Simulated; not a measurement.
**ICl: geometry relaxation**

System: ICl (iodine monochloride).
Method: SVWN5/def2-TZVP, RKS, core potentials def2-TZVP.

The geometry comes from this level: PBE0-D4/def2-TZVP. Figures and captions count atoms from 1; the log counts them from 0 in places.

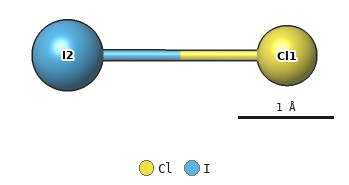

**Figure 1.** The input geometry (ball-and-stick view, seen on its broad side; atoms are numbered from 1 in the order of the input).

**Input**
```yaml
crystal:
  periodic: [false, false, false]
  atoms:
    - symbol: Cl
      position_ang: [-0.000000, 0.000000, -0.002580]
    - symbol: I
      position_ang: [0.000000, -0.000000, 2.309100]
basis:
  gaussian:
    orbitals: def2-TZVP
output: {orbitals: {seedname: orbitals}}
relax:
  f_tol: 0.002
hamiltonian:
  xc: {name: SVWN5}
```

Hardware: 1 thread of Intel Xeon @ 2.60GHz (Ice Lake), 24 GiB of memory available, shared host.

Run as:
```bash
dft run run.yaml --threads 1 --pin off --max-ram 3480MiB --events-out events.jsonl --progress --plain --runs-dir runs
```

**Log**
```
The last accepted step is kept in runs//last_step.txt (removed where the run ends without a failure and the disk answers)
Functional definition: SVWN5
  name "SVWN5"
  exchange = slater_x
  correlation = vwn5_c
623 factors; their error is unknown
mean field evaluation 1: about -20572.2507 eV, gradient 1.2e1 eV
mean field evaluation 2: about -20571.1793 eV, gradient 2.3e1 eV
mean field evaluation 4: about -20572.6125 eV, gradient 1.1e0 eV
mean field evaluation 8: about -20572.6042 eV, gradient 2.0e-2 eV
mean field evaluation 16: about -20572.6042 eV, gradient 3.3e-6 eV
mean field -20572.60417036 eV, -756.0292586487 hartree, gradient 3.3e-6 eV, S^2 0.000000; 0 other end points of the search recorded, 0 dependent functions left out
the calculation of the forces begins
reference -20572.60419477 eV, -756.0292595458 hartree; 21, 21 occupied and 66, 66 virtual orbitals, 623 factors
relax step   1: F+E_penalty+E_count = -20572.60417036 eV  Δ(F+E_penalty+E_count) = +0.000e0 eV  max|allowed force component| = 3.873e-2 eV/Å  Δτ_max = 0.0000 Å  (26 SCF iters, accepted)
these checks for a lower state are left out or cut short: starts, cluster_reference, orbital_swaps, neighbouring_geometries, increment
623 factors; their error is unknown
mean field -20572.60421560 eV, -756.0292603113 hartree, gradient 1.9e-5 eV, S^2 0.000000; 0 other end points of the search recorded, 0 dependent functions left out
the calculation of the forces begins
reference -20572.60424001 eV, -756.0292612084 hartree; 21, 21 occupied and 66, 66 virtual orbitals, 623 factors
relax step   2: F+E_penalty+E_count = -20572.60421560 eV  Δ(F+E_penalty+E_count) = -4.524e-5 eV  max|allowed force component| = 9.034e-3 eV/Å  Δτ_max = 0.0015 Å  (30 SCF iters, accepted)
these checks for a lower state are left out or cut short: starts, cluster_reference, orbital_swaps, neighbouring_geometries, increment
623 factors; their error is unknown
mean field evaluation 32: about -20572.6042 eV, gradient 1.9e-5 eV
mean field -20572.60421818 eV, -756.0292604060 hartree, gradient 1.9e-5 eV, S^2 0.000000; 0 other end points of the search recorded, 0 dependent functions left out
the calculation of the forces begins
reference -20572.60424259 eV, -756.0292613031 hartree; 21, 21 occupied and 66, 66 virtual orbitals, 623 factors
relax step   3: F+E_penalty+E_count = -20572.60421818 eV  Δ(F+E_penalty+E_count) = -2.578e-6 eV  max|allowed force component| = 2.794e-6 eV/Å  Δτ_max = 0.0003 Å  (30 SCF iters, accepted)
```

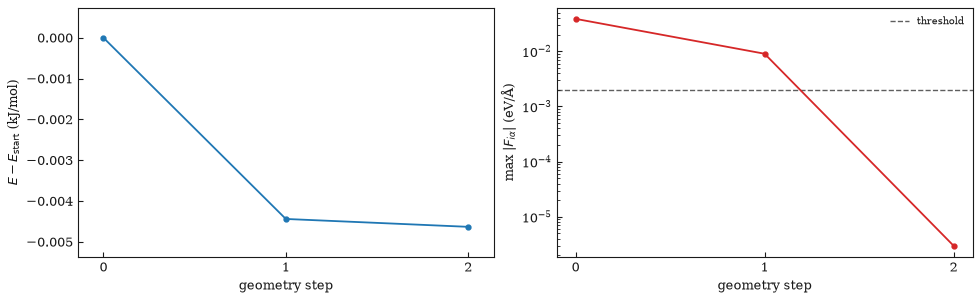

**Figure 2.** Progress of the relaxation, step by step (the first geometry is step 0 here and step 1 in the log). No atom moves by more than 0.005 Å after the best rigid fit. Over 2 geometry steps the energy falls by next to nothing (0.0 kJ/mol). Largest force component: 0.039 eV/Å at the start, under 0.0001 eV/Å at the end.

```
623 factors; their error is unknown
mean field -20572.60421818 eV, -756.0292604060 hartree, gradient 1.9e-5 eV, S^2 0.000000; 1 other end points of the search recorded, 0 dependent functions left out
the calculation of the forces begins
reference -20572.60424259 eV, -756.0292613031 hartree; 21, 21 occupied and 66, 66 virtual orbitals, 623 factors
Total energy: -20572.60424259 eV, -756.0292613031 hartree
Atom 0 at     0.000000     0.000000    -0.001348 Å, force    -0.000000    -0.000000     0.000003 eV/Å
Atom 1 at    -0.000000    -0.000000     2.307868 Å, force     0.000000     0.000000    -0.000003 eV/Å
Dipole moment:    -0.000000     0.000000     0.218862 e Å
```

**Trajectory as extended XYZ (Å, eV, eV/Å), 3 frames, from step=1 to step=3**
```
2
Properties=species:S:1:pos:R:3:forces:R:3 step=1 energy=-20572.60417
Cl    0.0000    0.0000   -0.0026    0.0000   0.0000   0.0387
I     0.0000    0.0000    2.3091    0.0000   0.0000  -0.0387
2
Properties=species:S:1:pos:R:3:forces:R:3 step=2 energy=-20572.60422
Cl    0.0000    0.0000   -0.0011    0.0000   0.0000  -0.0090
I     0.0000    0.0000    2.3076    0.0000   0.0000   0.0090
2
Properties=species:S:1:pos:R:3:forces:R:3 step=3 energy=-20572.60422
Cl    0.0000    0.0000   -0.0013    0.0000   0.0000   0.0000
I     0.0000    0.0000    2.3079    0.0000   0.0000   0.0000
```

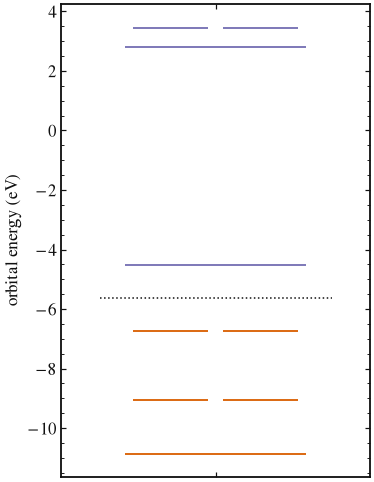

**Figure 3.** Orbital energies near the frontier; the dotted line parts filled from empty levels, and levels within 0.02 eV of each other stand side by side. Highest filled −6.72 eV, lowest empty −4.52 eV, 2.20 eV apart.

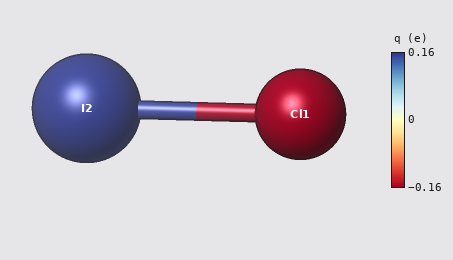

**Figure 4.** Mulliken charges, as the colour of each atom (ball-and-stick view, seen at a tilt; atoms are numbered from 1 in the order of the input). By element: Cl −0.15 and I +0.15 e.

**Summary**

| quantity | value |
| --- | --- |
| outcome | converged |
| total energy | −756.029261 hartree |
| basis functions | 87 |
| largest force | 0.000 eV/Å |
| SCF solution under orbital rotations | stable |
| HOMO | −6.72 eV |
| LUMO | −4.52 eV |
| dipole moment | 1.05 D |
| wall time | 2.9 s |
| peak memory | 0.14 GiB |
